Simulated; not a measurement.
# Calculations on Si₂H₇O

Part 1: Relaxation

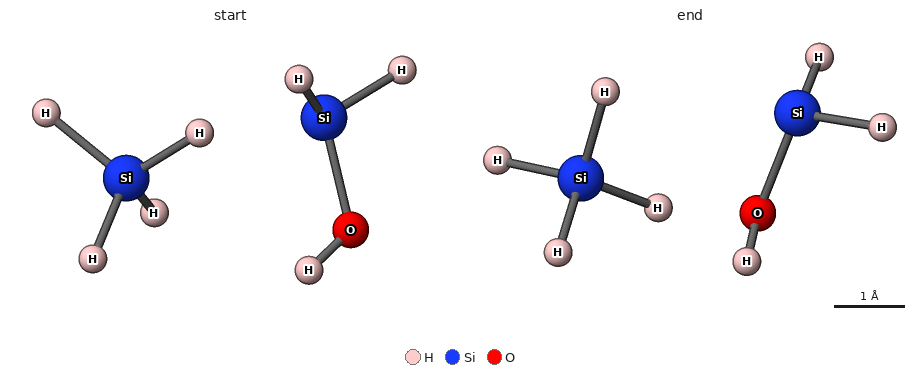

The structure of Si₂H₇O (multiplicity 2) (started from a transition state, displaced along its imaginary mode) before (left) and after (right) a relaxation, at one scale.

A ball-and-stick model, seen from a free direction.

Method: UKS PBE0-D4/def2-TZVP.

Input
```yaml
crystal:
  periodic: [false, false, false]
  atoms:
    - {symbol: H, position_ang: [-0.080284, 0.517137, 0.559543]}
    - {symbol: Si, position_ang: [1.506217, 0.004837, -0.831123]}
    - {symbol: O, position_ang: [0.571548, -0.917413, -1.853883]}
    - {symbol: Si, position_ang: [-1.339893, 0.463651, 1.167325]}
    - {symbol: H, position_ang: [2.043487, 1.121522, -1.629081]}
    - {symbol: H, position_ang: [2.547382, -0.796598, -0.125873]}
    - {symbol: H, position_ang: [0.202082, -1.728648, -1.507348]}
    - {symbol: H, position_ang: [-1.252025, 0.950238, 2.582232]}
    - {symbol: H, position_ang: [-2.331598, 1.316438, 0.442198]}
    - {symbol: H, position_ang: [-1.867117, -0.931065, 1.196110]}
basis:
  gaussian: {orbitals: def2-TZVP}
magnetization: {spin_polarized: true, initial_magnetization: 1}
hamiltonian: {xc: pbe0, dispersion: d4}
relax: {f_tol: 0.005, max_steps: 200}
```

Run as
```bash
dft run in.yaml --threads 4 --pin off --events-out ev --progress --plain --max-ram 9574MiB
```

Describe what moved and what it gained.

Over 75 accepted moves (77 points after the start) the energy falls by 0.435 eV. Largest force component: 2.7 eV/Å at the start, 0.0019 eV/Å at the end. The line search rejected the trial steps at points 43, 44 of the run, counted from 0. The forces were under the threshold at step 70 (counted from 0), but the run went on from there. H6 moves most after the best rigid fit: 1.91 Å. Largest moves by element: H 1.91 Å, O 0.81 Å, Si 0.54 Å. Among the contacts that change: H1–Si2 2.171 → 3.269 Å, H1–Si4 1.400 → 1.485 Å, Si4–H9 1.496 → 1.482 Å, Si2–H5 1.474 → 1.487 Å. Among the angles between lasting bonds that change: H5–Si2–H6 114.1° → 110.7°, H9–Si4–H10 108.0° → 110.4°.

Part 2: Relaxation

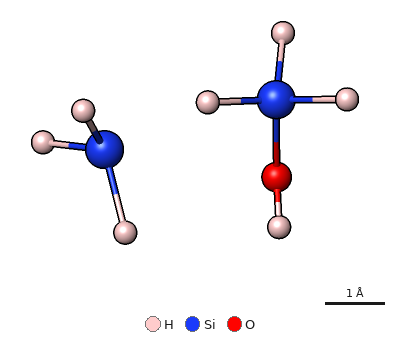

This is the input geometry for a relaxation of Si$_{2}$H$_{7}$O (multiplicity 2) (started from a transition state, displaced along its imaginary mode). The picture is a ball-and-stick view, seen at a tilt.

Method: UKS PBE0-D4/def2-TZVP.

Input
```yaml
crystal:
  periodic: [false, false, false]
  atoms:
    - {symbol: H, position_ang: [0.409151, 0.427350, 0.224294]}
    - {symbol: Si, position_ang: [1.359337, 0.026264, -0.732887]}
    - {symbol: O, position_ang: [0.579950, -0.905585, -1.838269]}
    - {symbol: Si, position_ang: [-1.449250, 0.477983, 1.240449]}
    - {symbol: H, position_ang: [1.978990, 1.120507, -1.550414]}
    - {symbol: H, position_ang: [2.467666, -0.758147, -0.094085]}
    - {symbol: H, position_ang: [0.199796, -1.734901, -1.537020]}
    - {symbol: H, position_ang: [-1.296723, 0.973180, 2.624877]}
    - {symbol: H, position_ang: [-2.367359, 1.320756, 0.440618]}
    - {symbol: H, position_ang: [-1.881756, -0.947306, 1.222537]}
basis:
  gaussian: {orbitals: def2-TZVP}
magnetization: {spin_polarized: true, initial_magnetization: 1}
hamiltonian: {xc: pbe0, dispersion: d4}
relax: {f_tol: 0.005, max_steps: 200}
```

Command:
```bash
dft run in.yaml --threads 4 --pin off --events-out ev --progress --plain --max-ram 9574MiB
```

**What does the optimiser find from here?**

Over 45 accepted moves (47 points after the start) the energy falls by 10.2 kcal/mol. The largest force component goes from 2.2 to 0.0044 eV/Å. The line search rejected the trial steps at points 4, 30 of the run, counted from 0. H1 moves most after the best rigid fit: 1.95 Å. By element the largest moves are H 1.95 Å, O 0.92 Å, Si 0.26 Å. Near-neighbour distances that change, for instance: H1–Si4 2.119 → 3.872 Å, H1–Si2 1.407 → 1.488 Å, Si2–H5 1.500 → 1.480 Å, Si2–H6 1.501 → 1.489 Å. Bond angles that change, for instance: H1–Si2–H5 116.2° → 110.2°, H1–Si2–O3 107.4° → 111.7°, H1–Si2–H6 111.0° → 108.2°.

Step by step:

```tsv
step	E − E(0), kcal/mol	largest force component, eV/Å	note
0	0.00	2.2222	
1	-6.42	0.2883	
2	-7.85	0.1222	
3	-8.35	0.1673	
4	-7.02	0.9646	rejected
5	-8.45	0.0239	
6	-8.52	0.0817	
7	-8.57	0.1499	
8	-8.62	0.1699	
9	-8.66	0.4051	
10	-8.83	0.2776	
12	-9.19	0.5017	
14	-9.48	0.2161	
16	-9.58	0.1144	
18	-9.63	0.0913	
20	-9.66	0.0732	
22	-9.69	0.0811	
24	-9.72	0.1262	
26	-9.75	0.2062	
28	-9.82	0.0351	
29	-9.88	0.0992	
31	-9.89	0.0178	
33	-9.97	0.1414	
35	-10.05	0.0552	
37	-10.12	0.1004	
39	-10.17	0.0320	
41	-10.19	0.0530	
43	-10.20	0.0102	
45	-10.20	0.0053	
47	-10.20	0.0044
```

Final geometry:

```xyz
10

H     2.0662   -0.5123    0.6241
Si    1.5941   -0.0917   -0.7226
O     0.1086   -0.7251   -1.0750
Si   -1.6115    0.5592    1.1858
H     1.4292    1.3783   -0.7692
H     2.6065   -0.5232   -1.7249
H     0.0205   -1.6792   -1.0834
H    -2.1350    1.2526    2.3958
H    -2.0971    1.2211   -0.0503
H    -1.9817   -0.8795    1.2197
```

After the run, drawn alike:

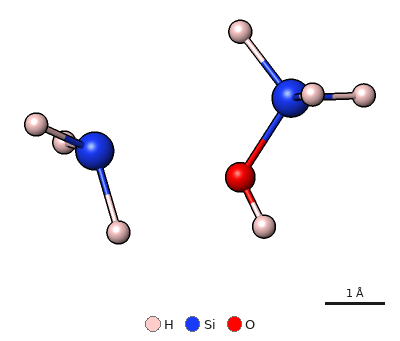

Part 3: Reaction

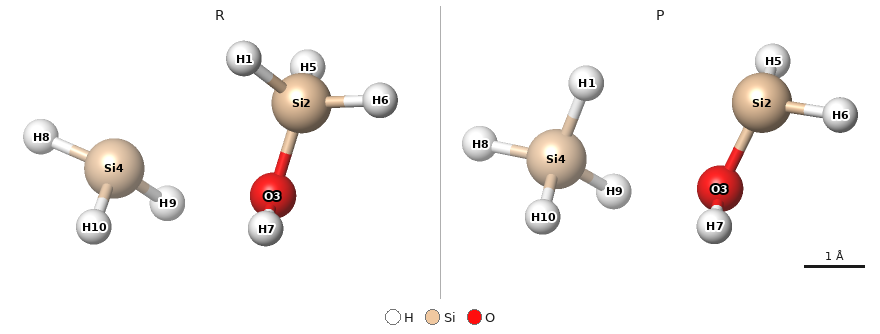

Reactant (R) and product (P) of one elementary step of Si2H7O (multiplicity 2). A ball-and-stick model, seen at a tilt.

Stationary points at PBE0-D4/def2-TZVP, single-point energies with CCSD(T)/CBS, wB97M-V, PBE-D4 (def2-TZVPP where no basis is named). The energies are electronic, without zero-point or thermal terms, and both ends are the minima reached downhill from the saddle, with any fragments still in contact. CCSD(T)/CBS stands for a frozen-core estimate: MP2 correlation extrapolated from def2-TZVPP and def2-QZVPP, CCSD(T) minus MP2 from the smaller set.

R:
```xyz
10

H     2.0565   -0.5179    0.6508
Si    1.6020   -0.1024   -0.7034
O     0.1179   -0.7313   -1.0698
Si   -1.6227    0.5724    1.1640
H     1.4441    1.3680   -0.7597
H     2.6240   -0.5436   -1.6916
H     0.0258   -1.6850   -1.0743
H    -2.1572    1.2745    2.3642
H    -2.0910    1.2298   -0.0811
H    -1.9996   -0.8644    1.2011
```

P:
```xyz
10

H     0.0314    0.7299    1.5146
Si    1.9195   -0.3193   -0.9395
O     0.3432   -0.8029   -1.0845
Si   -1.4118    0.5143    1.2384
H     1.8876    1.1653   -1.0145
H     2.7542   -0.8862   -2.0450
H     0.1760   -1.7435   -1.1649
H    -2.2006    1.1201    2.3449
H    -1.7937    1.1621   -0.0389
H    -1.7059   -0.9398    1.1895
```

What is the transition state like, and how high is the barrier?

Counted by bonded pieces, R holds SiH₃ + SiH₄O and P holds SiH₃O + SiH₄. From R over the saddle to P, a bond forms: H1–Si4 (3.87 → 1.76 → 1.49 Å). A bond breaks: H1–Si2 (1.49 → 1.79 → 3.27 Å). The saddle has one imaginary mode, 1027i cm⁻¹. With CCSD(T)/CBS the barrier is 56.2 kJ/mol from R and 52.6 kJ/mol from P, and P lies 3.6 kJ/mol above R.

```
      level  barrier from R (kJ/mol)  barrier from P (kJ/mol)  P less R (kJ/mol)
CCSD(T)/CBS                     56.2                     52.6                3.6
    wB97M-V                     49.9                     48.6                1.3
     PBE-D4                     22.0                     22.5               −0.4
```

Against CCSD(T)/CBS, wB97M-V comes closest on the barrier from R (−6.3 kJ/mol) and PBE-D4 misses most (−34.2 kJ/mol).

Saddle geometry:

```xyz
10

H     0.1644    0.4722    0.3919
Si    1.4328    0.0155   -0.7820
O     0.5757   -0.9115   -1.8461
Si   -1.3946    0.4708    1.2039
H     2.0112    1.1210   -1.5897
H     2.5075   -0.7774   -0.1100
H     0.2009   -1.7318   -1.5222
H    -1.2744    0.9617    2.6036
H    -2.3495    1.3186    0.4414
H    -1.8744   -0.9392    1.2093
```

The saddle point in the same view, with dashed sticks for the bonds that form or break:

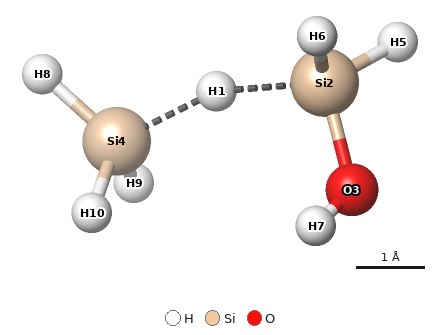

Limits of the set-up: the start holds two separate molecules, 3.1 Å apart at their closest, whose relative position is a soft coordinate.

Wall time of the runs with 10 atoms in the input, where recorded: PBE-D4/def2-TZVPP (3 runs), 2.4 to 2.9 s each; wB97M-V/def2-TZVPP (3 runs), 9.5 to 12 s each; PBE0-D4/def2-TZVP vibrational analysis (3 runs), 84 to 90 s each; PBE0-D4/def2-TZVP (2 runs), 1.9 to 3.1 min each. They ran on 4 threads of Arm Neoverse V1. The times give a sense of scale, and aren't a controlled comparison. The hosts were shared, so the times are rough. The program was a development build.
